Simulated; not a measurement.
# Ca on Ti(0001): change of the work function

Aim: the work function of Ti(0001) at several coverages of Ca (top site), and the dipole that each adsorbate carries.

Main program and level: unnamed code; plane-wave DFT, PBE, built-in PAW, in the first sound run; inputs show where later runs differ.

### Step 1. Set-up

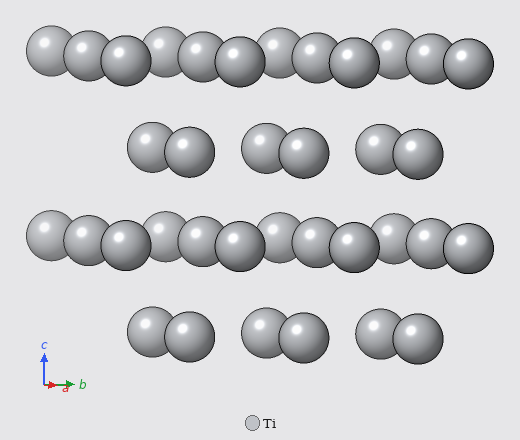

Start, viewed from the side, with the c axis up; titanium light grey. 2×3×1 cells are drawn. Some periodic images of atoms are drawn too.

The cell holds 4 atoms: 4 Ti. Its edges and angles: a = 2.950 Å, b = 2.950 Å, c = 25.027 Å, α = 90.0°, β = 90.0°, γ = 60.0°. Vacuum lies along c.

As a file:

```cif
data_structure
_symmetry_space_group_name_H-M 'P 1'
_symmetry_Int_Tables_number 1
_cell_length_a 2.9500
_cell_length_b 2.9500
_cell_length_c 25.0269
_cell_angle_alpha 90.000
_cell_angle_beta 90.000
_cell_angle_gamma 60.000
_cell_volume 188.62
loop_
_atom_site_label
_atom_site_type_symbol
_atom_site_fract_x
_atom_site_fract_y
_atom_site_fract_z
_atom_site_occupancy
Ti1 Ti 0.66667 0.66667 0.35961 1
Ti2 Ti 0.00000 0.00000 0.45320 1
Ti3 Ti 0.66667 0.66667 0.54680 1
Ti4 Ti 0.00000 0.00000 0.64039 1
```

### Step 2. The clean slab

The bare slab comes first, as the zero from which every change is counted. The two lowest layers are held at bulk places and the upper ones relax. The dipole correction removes the false field that a one-sided slab makes across the periodic vacuum, so each face gets a flat vacuum level of its own.

Contents of input.yaml:

```yaml
crystal:
  lattice:
    - [2.95, 0.0, 0.0]
    - [1.475, 2.5547749412, 0.0]
    - [0.0, 0.0, 25.0269]
  atoms:
    - { symbol: Ti, position: [0.6666666667, 0.6666666667, 0.3596130564] }
    - { symbol: Ti, position: [0.0, 0.0, 0.4532043521] }
    - { symbol: Ti, position: [0.6666666667, 0.6666666667, 0.5467956479] }
    - { symbol: Ti, position: [0.0, 0.0, 0.6403869436] }
kpoints:
  mp_grid: { grid: [12, 12, 1] }
hamiltonian:
  xc: pbe
scf:
  occupations: { method: fermi_dirac, width: 0.1 }
  convergence: { dr2_threshold: 1.0e-08 }
efield:
  axis: 3
  dipole_correction: true
  ramp_position: 0.97
  ramp_width: 0.06
relax:
  f_tol: 0.02
  max_steps: 60
  constraints: [{ sites: [0, 1] }]
output:
  write_potential: true
  write_density: true
  volumetric_format: npy
```

Run with:

```sh
> dft run input.yaml --threads 8 --pin off --max-ram 12288MiB --backend cpu --events-out ev --progress --plain --runs-dir out
```

Numbers of over 12 decimals in the logs are rounded to 6 here.

The program printed:

```text
Engine: dft, x86_64-unknown-linux-gnu
Pseudopotentials: kind: paw
Pseudopotential: Ti, paw, valence charge 12, recommended cutoff 420 eV (normal), Ti.paw
Functional definition: PBE
  parameter kappa = 0.804
  parameter beta = 0.066725
  exchange = pbe_x(kappa = kappa, mu = beta*pi^2/3)
  correlation = pbe_c(beta = beta)
Crystal: 4 atoms, lattice volume = 188.617 Å³
Basis set: ecut = 420 eV, 3611 PW (Γ), exchange–correlation on 40×40×360 points (8 copies of the dense FFT grid, shifted against one another)
Bands: 29, of which v1, the nominal top of the filled ones, is band 24 counted from 1 (23 counted from 0)
Symmetry: 6 space group operations
k-points: 19 of 144 (time reversal used)
Non-local potential: Ti, projectors of the file, l = 0: 3, l = 1: 2, l = 2: 3, l = 3: 1
PAW form: soft (Blöchl's): semilocal exchange-correlation on the pseudo side does not see the compensation charge
PAW one-centre angular grid: Ti, 590 points (default); XC on 64 Gauss nodes
Initial density: superposition of atomic densities (neutral atoms: chi_scale 0, normalization atom), corrected by the library's trained network
Initial wavefunctions: pseudopotential atomic-orbital guess
Functional: x = pbe(κ = 0.804, μ = 0.219515), c = pbe(β = 0.066725)
SCF iter   1: F=—  HF=-9996.827743 eV  |F-HF|=—  |Δ(HF+E_count)|=         —  Δρ=6.22e-3  dr2=3.89e-1  ethr=1.77e-3  p=0.000 e·Å  D=1.55e-13 V/Å  ΔV_dip=-0.00 eV  dr2_dipole=9.47e-6  V_vac-E_F(+/−)=4.09/4.09 eV  ⟨swp⟩=7.0  Hψ=5629  notcnv=0
efield: sawtooth ramp at fractional position 0.9700 (set: `efield.ramp_position`, or a place that a band, a saddle search or an elastic batch's reference lends), width 0.0600; the density the first Hamiltonian is built on has a dipole p = 0.000 e·Å; the dipole correction subtracts the counter field D = 1.55e-13 V/Å, which shifts the + side's vacuum level by -0.00 eV against the − side's; the planar-averaged density in the ramp window peaks in size at 3.0e-5 e/Å³
automatic band count: the SCF goes on with 34 bands, as 29 were too few: the levels above may hold too much charge
preconditioner: auto → LDOS  [metal: Δε(μ)=0.033 eV  Ē_g=2.762 eV  σ=0.100 eV  W_gap=0.08  n_scr=16 (ndim 8)  ℏωp=10.8 eV  f_vac=0.550  D(μ)=8.41/eV (n_scr^D=88)  β→1.0]
SCF iter   2: F=—  HF=-9996.820566 eV  |F-HF|=—  |Δ(HF+E_count)|=   7.18e-3  Δρ=2.07e-3  dr2=1.66e-2  ethr=8.11e-4  p=-0.000 e·Å  D=-3.83e-5 V/Å  ΔV_dip=0.00 eV  dr2_dipole=2.48e-6  V_vac-E_F(+/−)=4.36/4.36 eV  ⟨swp⟩=1.9  Hψ=850  notcnv=0
SCF iter   3: F=—  HF=-9996.820325 eV  |F-HF|=—  |Δ(HF+E_count)|=   2.42e-4  Δρ=7.15e-4  dr2=2.59e-3  ethr=3.45e-5  p=-0.000 e·Å  D=-4.47e-5 V/Å  ΔV_dip=0.00 eV  dr2_dipole=9.95e-8  V_vac-E_F(+/−)=4.36/4.36 eV  ⟨swp⟩=2.1  Hψ=828  notcnv=0
SCF iter   4: F=—  HF=-9996.820198 eV  |F-HF|=—  |Δ(HF+E_count)|=   1.26e-4  Δρ=1.83e-4  dr2=7.43e-5  ethr=5.40e-6  p=-0.000 e·Å  D=-7.22e-6 V/Å  ΔV_dip=0.00 eV  dr2_dipole=6.13e-7  V_vac-E_F(+/−)=4.39/4.39 eV  ⟨swp⟩=2.0  Hψ=788  notcnv=0
SCF iter   5: F=—  HF=-9996.820297 eV  |F-HF|=—  |Δ(HF+E_count)|=   9.83e-5  Δρ=1.05e-4  dr2=4.27e-5  ethr=1.55e-7  p=-0.000 e·Å  D=-6.01e-6 V/Å  ΔV_dip=0.00 eV  dr2_dipole=2.19e-9  V_vac-E_F(+/−)=4.40/4.40 eV  ⟨swp⟩=3.4  Hψ=1270  notcnv=0
SCF iter   6: F=—  HF=-9996.820298 eV  |F-HF|=—  |Δ(HF+E_count)|=   1.46e-6  Δρ=3.45e-5  dr2=6.91e-6  ethr=8.90e-8  p=0.000 e·Å  D=5.35e-6 V/Å  ΔV_dip=-0.00 eV  dr2_dipole=7.05e-12  V_vac-E_F(+/−)=4.41/4.41 eV  ⟨swp⟩=2.2  Hψ=859  notcnv=0
SCF iter   7: F=—  HF=-9996.820326 eV  |F-HF|=—  |Δ(HF+E_count)|=   2.75e-5  Δρ=9.74e-6  dr2=2.32e-7  ethr=1.44e-8  p=0.000 e·Å  D=4.35e-6 V/Å  ΔV_dip=-0.00 eV  dr2_dipole=2.38e-10  V_vac-E_F(+/−)=4.41/4.41 eV  ⟨swp⟩=1.5  Hψ=670  notcnv=0
SCF iter   8: F=—  HF=-9996.820326 eV  |F-HF|=—  |Δ(HF+E_count)|=   3.11e-7  Δρ=4.96e-6  dr2=7.05e-8  ethr=4.82e-10  p=0.000 e·Å  D=3.41e-6 V/Å  ΔV_dip=-0.00 eV  dr2_dipole=1.55e-11  V_vac-E_F(+/−)=4.41/4.41 eV  ⟨swp⟩=3.0  Hψ=1246  notcnv=0
SCF iter   9: F=-9996.820326 eV  HF=-9996.820326 eV  |F-HF|=4.68e-9  |Δ(HF+E_count)|=   1.10e-8  Δρ=1.31e-6  dr2=3.16e-9  ethr=2.08e-11  p=0.000 e·Å  D=1.86e-6 V/Å  ΔV_dip=-0.00 eV  dr2_dipole=2.66e-11  V_vac-E_F(+/−)=4.41/4.41 eV  ⟨swp⟩=7.9  Hψ=4137  notcnv=0
SCF 1 converged in 9 iterations: F = -9996.820326 eV  dr2 = 3.16e-9
  greatest PAW one-centre occupation: 0.999 electrons in one spin orbital (limit 2), on the Ti atom at site 2 (counted from 0), in its partial waves of l = 0
relax step   1: F+E_penalty+E_count = -9996.82032589 eV  Δ(F+E_penalty+E_count) = +0.000e0 eV  max|allowed force component| = 6.136e-1 eV/Å  Δτ_max = 0.0000 Å  (9 SCF iters, accepted)
Bands: 34, of which v1, the nominal top of the filled ones, is band 24 counted from 1 (23 counted from 0)
Initial density: handed on by an earlier stage of this run
Initial wavefunctions: those handed on with the density
SCF iter   1: F=—  HF=-9997.020720 eV  |F-HF|=—  |Δ(HF+E_count)|=         —  Δρ=1.54e-2  dr2=3.23e0  ethr=3.10e-3  p=0.000 e·Å  D=6.89e-7 V/Å  ΔV_dip=-0.00 eV  dr2_dipole=2.03e-1  V_vac-E_F(+/−)=4.45/4.45 eV  ⟨swp⟩=4.8  Hψ=1854  notcnv=0
efield: sawtooth ramp at fractional position 0.9700 (set: `efield.ramp_position`, or a place that a band, a saddle search or an elastic batch's reference lends), width 0.0600; the density the first Hamiltonian is built on has a dipole p = 0.000 e·Å; the dipole correction subtracts the counter field D = 6.89e-7 V/Å, which shifts the + side's vacuum level by -0.00 eV against the − side's; the planar-averaged density in the ramp window peaks in size at 8.7e-6 e/Å³
preconditioner: auto → LDOS  [metal: Δε(μ)=0.006 eV  Ē_g=2.864 eV  σ=0.100 eV  W_gap=0.02  n_scr=16 (ndim 8)  ℏωp=10.8 eV  f_vac=0.560  D(μ)=7.32/eV (n_scr^D=62)  β→1.0]
SCF iter   2: F=—  HF=-9996.896708 eV  |F-HF|=—  |Δ(HF+E_count)|=   1.24e-1  Δρ=7.26e-3  dr2=5.18e-1  ethr=3.10e-3  p=0.018 e·Å  D=1.74e-2 V/Å  ΔV_dip=-0.44 eV  dr2_dipole=8.81e-2  V_vac-E_F(+/−)=4.00/4.43 eV  ⟨swp⟩=2.1  Hψ=1128  notcnv=0
SCF iter   3: F=—  HF=-9996.864920 eV  |F-HF|=—  |Δ(HF+E_count)|=   3.18e-2  Δρ=2.42e-3  dr2=6.44e-2  ethr=1.08e-3  p=0.007 e·Å  D=6.93e-3 V/Å  ΔV_dip=-0.17 eV  dr2_dipole=1.04e-2  V_vac-E_F(+/−)=4.26/4.43 eV  ⟨swp⟩=2.1  Hψ=988  notcnv=0
SCF iter   4: F=—  HF=-9996.859777 eV  |F-HF|=—  |Δ(HF+E_count)|=   5.14e-3  Δρ=9.85e-4  dr2=8.07e-3  ethr=1.34e-4  p=0.007 e·Å  D=6.69e-3 V/Å  ΔV_dip=-0.17 eV  dr2_dipole=2.47e-3  V_vac-E_F(+/−)=4.26/4.43 eV  ⟨swp⟩=2.1  Hψ=974  notcnv=0
SCF iter   5: F=—  HF=-9996.859573 eV  |F-HF|=—  |Δ(HF+E_count)|=   2.04e-4  Δρ=1.72e-4  dr2=9.56e-5  ethr=1.68e-5  p=0.006 e·Å  D=5.68e-3 V/Å  ΔV_dip=-0.14 eV  dr2_dipole=1.68e-5  V_vac-E_F(+/−)=4.29/4.43 eV  ⟨swp⟩=1.9  Hψ=759  notcnv=0
SCF iter   6: F=—  HF=-9996.859600 eV  |F-HF|=—  |Δ(HF+E_count)|=   2.68e-5  Δρ=9.00e-5  dr2=6.59e-5  ethr=1.99e-7  p=0.005 e·Å  D=5.13e-3 V/Å  ΔV_dip=-0.13 eV  dr2_dipole=5.10e-6  V_vac-E_F(+/−)=4.30/4.43 eV  ⟨swp⟩=2.3  Hψ=888  notcnv=0
SCF iter   7: F=—  HF=-9996.859608 eV  |F-HF|=—  |Δ(HF+E_count)|=   8.49e-6  Δρ=5.04e-5  dr2=8.15e-6  ethr=1.37e-7  p=0.005 e·Å  D=4.68e-3 V/Å  ΔV_dip=-0.12 eV  dr2_dipole=1.86e-6  V_vac-E_F(+/−)=4.31/4.43 eV  ⟨swp⟩=1.7  Hψ=678  notcnv=0
SCF iter   8: F=—  HF=-9996.859637 eV  |F-HF|=—  |Δ(HF+E_count)|=   2.93e-5  Δρ=1.65e-5  dr2=1.25e-6  ethr=1.70e-8  p=0.005 e·Å  D=4.37e-3 V/Å  ΔV_dip=-0.11 eV  dr2_dipole=3.62e-8  V_vac-E_F(+/−)=4.32/4.43 eV  ⟨swp⟩=2.5  Hψ=1020  notcnv=0
SCF iter   9: F=—  HF=-9996.859637 eV  |F-HF|=—  |Δ(HF+E_count)|=   1.31e-7  Δρ=6.35e-6  dr2=1.44e-7  ethr=2.60e-9  p=0.004 e·Å  D=4.27e-3 V/Å  ΔV_dip=-0.11 eV  dr2_dipole=6.30e-9  V_vac-E_F(+/−)=4.32/4.43 eV  ⟨swp⟩=2.1  Hψ=814  notcnv=0
SCF iter  10: F=—  HF=-9996.859637 eV  |F-HF|=—  |Δ(HF+E_count)|=   2.22e-8  Δρ=1.77e-6  dr2=1.73e-8  ethr=3.01e-10  p=0.004 e·Å  D=4.25e-3 V/Å  ΔV_dip=-0.11 eV  dr2_dipole=1.57e-9  V_vac-E_F(+/−)=4.32/4.43 eV  ⟨swp⟩=2.6  Hψ=940  notcnv=0
SCF iter  11: F=-9996.859638 eV  HF=-9996.859638 eV  |F-HF|=7.42e-10  |Δ(HF+E_count)|=   7.39e-9  Δρ=6.04e-7  dr2=2.40e-9  ethr=2.08e-11  p=0.004 e·Å  D=4.24e-3 V/Å  ΔV_dip=-0.11 eV  dr2_dipole=4.80e-10  V_vac-E_F(+/−)=4.32/4.43 eV  ⟨swp⟩=9.3  Hψ=3722  notcnv=0
SCF 2 converged in 11 iterations: F = -9996.859638 eV  dr2 = 2.40e-9
  greatest PAW one-centre occupation: 0.999 electrons in one spin orbital (limit 2), on the Ti atom at site 1 (counted from 0), in its partial waves of l = 0
relax step   2: F+E_penalty+E_count = -9996.85963751 eV  Δ(F+E_penalty+E_count) = -3.931e-2 eV  max|allowed force component| = 4.318e-1 eV/Å  Δτ_max = 0.1956 Å  (11 SCF iters, accepted)
iter 1 solved again at ethr=1.59e-3 eV; its pass at ethr=3.10e-3 eV (dr2=7.66e-1 eV) is discarded
SCF iter   1: F=—  HF=-9996.908498 eV  |F-HF|=—  |Δ(HF+E_count)|=         —  Δρ=7.69e-3  dr2=8.62e-1  ethr=1.59e-3  p=0.004 e·Å  D=4.24e-3 V/Å  ΔV_dip=-0.11 eV  dr2_dipole=4.10e-2  V_vac-E_F(+/−)=4.31/4.42 eV  ⟨swp⟩=1.0  Hψ=2302  notcnv=0
efield: sawtooth ramp at fractional position 0.9700 (set: `efield.ramp_position`, or a place that a band, a saddle search or an elastic batch's reference lends), width 0.0600; the density the first Hamiltonian is built on has a dipole p = 0.004 e·Å; the dipole correction subtracts the counter field D = 4.24e-3 V/Å, which shifts the + side's vacuum level by -0.11 eV against the − side's; the planar-averaged density in the ramp window peaks in size at 7.3e-6 e/Å³
preconditioner: auto → LDOS  [metal: Δε(μ)=0.012 eV  Ē_g=2.791 eV  σ=0.100 eV  W_gap=0.03  n_scr=16 (ndim 8)  ℏωp=10.8 eV  f_vac=0.555  D(μ)=7.84/eV (n_scr^D=74)  β→1.0]
SCF iter   2: F=—  HF=-9996.881429 eV  |F-HF|=—  |Δ(HF+E_count)|=   2.71e-2  Δρ=3.90e-3  dr2=1.36e-1  ethr=1.59e-3  p=-0.001 e·Å  D=-1.03e-3 V/Å  ΔV_dip=0.03 eV  dr2_dipole=2.98e-5  V_vac-E_F(+/−)=4.46/4.44 eV  ⟨swp⟩=2.1  Hψ=803  notcnv=0
SCF iter   3: F=—  HF=-9996.876845 eV  |F-HF|=—  |Δ(HF+E_count)|=   4.58e-3  Δρ=1.02e-3  dr2=7.96e-3  ethr=2.84e-4  p=0.001 e·Å  D=1.33e-3 V/Å  ΔV_dip=-0.03 eV  dr2_dipole=4.47e-4  V_vac-E_F(+/−)=4.39/4.43 eV  ⟨swp⟩=2.0  Hψ=893  notcnv=0
SCF iter   4: F=—  HF=-9996.876302 eV  |F-HF|=—  |Δ(HF+E_count)|=   5.43e-4  Δρ=2.15e-4  dr2=1.88e-4  ethr=1.66e-5  p=0.001 e·Å  D=1.32e-3 V/Å  ΔV_dip=-0.03 eV  dr2_dipole=4.33e-5  V_vac-E_F(+/−)=4.39/4.43 eV  ⟨swp⟩=2.0  Hψ=779  notcnv=0
SCF iter   5: F=—  HF=-9996.876324 eV  |F-HF|=—  |Δ(HF+E_count)|=   2.20e-5  Δρ=8.59e-5  dr2=4.19e-5  ethr=3.92e-7  p=0.002 e·Å  D=1.54e-3 V/Å  ΔV_dip=-0.04 eV  dr2_dipole=6.00e-6  V_vac-E_F(+/−)=4.39/4.42 eV  ⟨swp⟩=2.3  Hψ=962  notcnv=0
SCF iter   6: F=—  HF=-9996.876353 eV  |F-HF|=—  |Δ(HF+E_count)|=   2.92e-5  Δρ=3.19e-5  dr2=6.27e-6  ethr=8.73e-8  p=0.002 e·Å  D=1.75e-3 V/Å  ΔV_dip=-0.04 eV  dr2_dipole=2.47e-7  V_vac-E_F(+/−)=4.38/4.42 eV  ⟨swp⟩=2.0  Hψ=789  notcnv=0
SCF iter   7: F=—  HF=-9996.876383 eV  |F-HF|=—  |Δ(HF+E_count)|=   3.03e-5  Δρ=1.32e-5  dr2=9.86e-7  ethr=1.31e-8  p=0.002 e·Å  D=1.88e-3 V/Å  ΔV_dip=-0.05 eV  dr2_dipole=1.34e-7  V_vac-E_F(+/−)=4.38/4.42 eV  ⟨swp⟩=2.1  Hψ=797  notcnv=0
SCF iter   8: F=—  HF=-9996.876384 eV  |F-HF|=—  |Δ(HF+E_count)|=   1.86e-7  Δρ=5.15e-6  dr2=2.27e-7  ethr=2.05e-9  p=0.002 e·Å  D=1.96e-3 V/Å  ΔV_dip=-0.05 eV  dr2_dipole=1.80e-8  V_vac-E_F(+/−)=4.37/4.42 eV  ⟨swp⟩=2.0  Hψ=828  notcnv=0
SCF iter   9: F=-9996.876384 eV  HF=-9996.876384 eV  |F-HF|=5.98e-9  |Δ(HF+E_count)|=   1.34e-8  Δρ=1.62e-6  dr2=7.65e-9  ethr=2.08e-11  p=0.002 e·Å  D=1.99e-3 V/Å  ΔV_dip=-0.05 eV  dr2_dipole=3.67e-10  V_vac-E_F(+/−)=4.37/4.42 eV  ⟨swp⟩=8.6  Hψ=4541  notcnv=0
SCF 3 converged in 9 iterations: F = -9996.876384 eV  dr2 = 7.65e-9
relax step   3: F+E_penalty+E_count = -9996.87638356 eV  Δ(F+E_penalty+E_count) = -1.675e-2 eV  max|allowed force component| = 1.190e-2 eV/Å  Δτ_max = 0.0899 Å  (9 SCF iters, accepted)
NSCF: frozen V_eff on 19 k-points
the band table was solved once a step of the walk had ended and its energy, with any forces and stress, was formed, with the checks that follow a solve (2893 applications of the Hamiltonian). They found nothing against the state; the energy, forces and stress were not computed again (output.eigenvalues in the input reference)
WARN: The input density's exchange-correlation potential varies sharply where the density is thin. Do not read a vacuum level from v_tot or v_xc, or from such a field of the output density. On a cell that repeats whose density bears no net charge and no dipole along the vacuum's axis use v_es (v_loc + v_h of the components); under efield.dipole_correction with no amplitude use v_es + v_field, which holds any external [...]
SCF converged after 9 iterations
Free energy (F): -9996.876384 eV
Harris-Foulkes:  -9996.876384 eV  (|F-HF|=5.98e-9)
Internal energy: -9996.623465 eV  (E = F + TS)
E sigma→0 (E₀):  -9996.749924 eV
Entropy (-TS):   -0.252919 eV (-63.230 meV/atom)
Fermi energy:    2.290332 eV
Dipole field:    D = 0.002018 V/Å  (p = 0.002103 e·Å, saw-weighted, corrected)
Work function:   Φ+ = 4.3729 eV   Φ− = 4.4234 eV
Levels:          The Fermi level and band energies are counted from a zero that moves with the ramp; work functions are not
--- Per-component energies (eV) ---
  E_band       = -1160.708069
  E_kinetic    = 1085.706678
  E_local      = -50168.130298  (includes V_loc(G=0)·N_el)
  E_nonlocal   = 34.277154
  E_hartree    = 24527.750852
  E_xc         = -386.964371
  E_vxc        = -483.802244  (∫ρ·V_xc dr)
  E_paw        = -4190.770095  (= ΣΔE_a)
  E_vpaw       = -684.249598  (= ΣTr[D̂ρ^β])
  E_aug_tail   = 0.000492  (compensation charges beyond the density's cutoff)
  E_efield     = 0.000002  (sawtooth field / dipole correction)
  E_vefield    = 0.000915  (∫n·V_field dr)
  E_ewald      = 19101.506122
  E_smearing   = -0.252919  (= −TS)
  E_closure    = 0.000000  (closes the sum)
  Σ components = -9996.876384   (vs F -9996.876384, Δ=0.00e0)
--- Forces (eV/Å), atoms counted from 1 ---
  atom   1  Ti    -0.00000000     0.00000000     0.60717119
  atom   2  Ti    -0.00000000    -0.00000000    -0.58698473
  atom   3  Ti    -0.00000000     0.00000000    -0.00824517
  atom   4  Ti    -0.00000000    -0.00000000    -0.01190271
  max |Σ_I F_I| component: 3.86e-5 eV/Å
--- Band table (eV; the first three rows and the last of 19) ---
  k-point 0: bands = [... 20 lower, 2.0512, 2.2819, 2.7160, 2.7943, 2.9364, 2.9364, 3.0094, 3.0094, ... 6 higher]
  k-point 1: bands = [... 20 lower, 1.9894, 2.2496, 2.5399, 2.6448, 2.8456, 2.9373, 3.0405, 3.0898, ... 6 higher]
  k-point 2: bands = [... 20 lower, 1.7486, 2.0197, 2.1514, 2.4575, 2.5617, 2.7274, 3.0024, 3.2370, ... 6 higher]
  k-point 18: bands = [... 20 lower, 1.1279, 1.5089, 1.5929, 2.2386, 2.2466, 2.3803, 2.4174, 2.5706, ... 6 higher]
--- Relaxed structure (3 steps of the walk, 3 accepted, 0 SCFs on fresh bases) ---
  F+E_penalty+E_count = -9996.87638356 eV   max|allowed force component| = 1.190e-2 eV/Å
  atoms:
    - { symbol: Ti, position: [0.666667, 0.666667, 0.3596130564] }
    - { symbol: Ti, position: [0.0, 0.0, 0.4532043521] }
    - { symbol: Ti, position: [0.666667, 0.666667, 0.549513] }
    - { symbol: Ti, position: [0, 0, 0.636167] }
```

Elapsed: 4.9 s, on 8 threads of Intel Xeon Platinum 8223CL at 3.00GHz (Skylake/Cascade Lake), shared host; peak memory 0.67 GiB; 34 s of CPU time.

Relaxation path:

| step | energy less that of the first step (eV) | largest force component (eV/Å) |
| --- | --- | --- |
| 1 | 0.0000 | 0.6136 |
| 2 | -0.0393 | 0.4318 |
| 3 | -0.0561 | 0.0119 |

The run keeps the 6 symmetry operations that it works with, so distortions that break them were not tested.

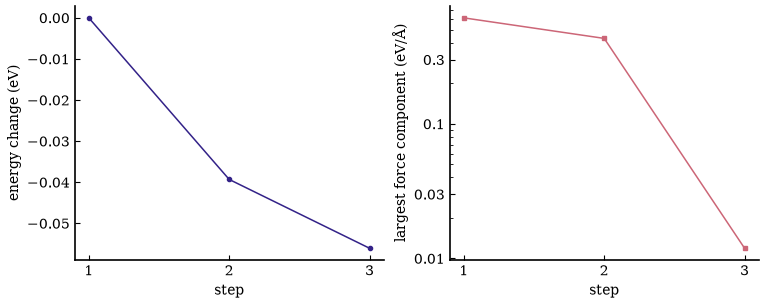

Energy and largest force along the relaxation.

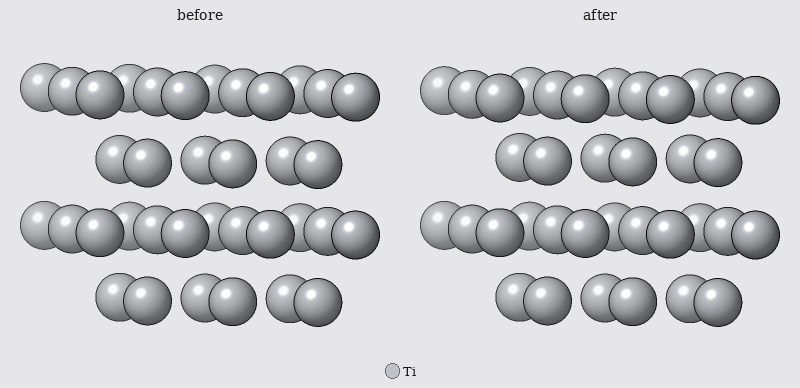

The structure before and after the relaxation, drawn at the same scale.

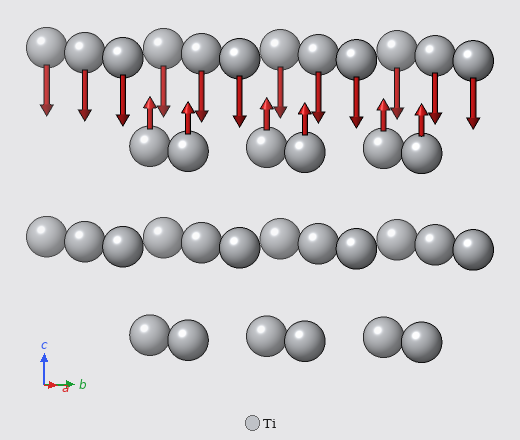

Displacements in the relaxation, exaggerated; the longest in the cell stands for 0.11 Å. 2×3×1 cells are drawn. Some periodic images of atoms are drawn too.

The atoms that moved most (Å):

| atom | dx | dy | dz | length |
| --- | --- | --- | --- | --- |
| Ti4 | 0.000 | 0.000 | -0.106 | 0.106 |
| Ti3 | 0.000 | 0.000 | 0.068 | 0.068 |

Numbers from this step:

* energy at zero smearing: -9996.7499 eV
* work function, upper face: 4.373 eV
* work function, lower face: 4.423 eV
* dipole along the normal: 0.002103 e·Å
* step between the vacuum levels: -0.05050 eV

(Part 1 of 6 ends here.)

[Logs are printed without paths, hosts, clocks, repeated set-up lines and the standing remarks that a program may print on its own settings, such as how far it seeks lower states.]

[Hosts, paths, dates, database ids (printed as entryN), source tags and the programs' standing remarks are cut or masked in the printed files.]

[Maps of the electrostatic potential energy from the program leave out the sawtooth potential of an applied field or a dipole correction, so their vacuum need not be flat; planar profiles and work functions include it.]
